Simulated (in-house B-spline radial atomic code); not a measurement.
The Np⁷⁰⁺ ion in the configuration [Ar] 3d5 (high spin). Computed with an in-house B-spline radial code: scalar-relativistic (spin-free one-electron X2C) LDA (Slater, VWN5), spin-polarised, spherical fractional occupations, Fermi nucleus, basis-set limit. Radial functions and radii carry no picture-change correction.

```
Z = 93
electrons = 23.0
configuration = [Ar] 3d5
hamiltonian = x2c
method = lda,vwn
spin_polarised = True
nucleus = fermi
rms_radius = 5.743554869145866
mass_number = 237
atomic_mass = 237.04817164
speed_of_light = 137.035999084
```

Wanted: the number of electrons inside radius r (solid) and the radial density 4πr²ρ (dashed).

The count levels off at 23 electrons. Half of them lie within 0.0882 bohr, 90 % within 0.183 bohr and 99 % within 0.262 bohr. The radial density has minima at 0.017 and 0.083 bohr, where the count stands at 2.0 and 11.0; these part the shells that the density resolves.

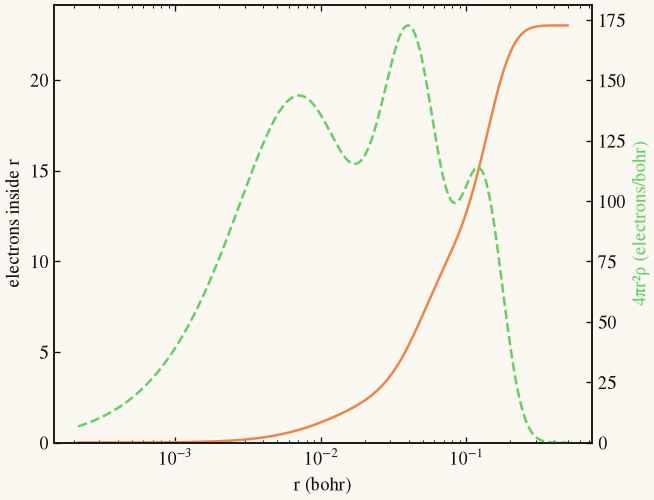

The run behind this took 0.24 s on one thread (processor not recorded).
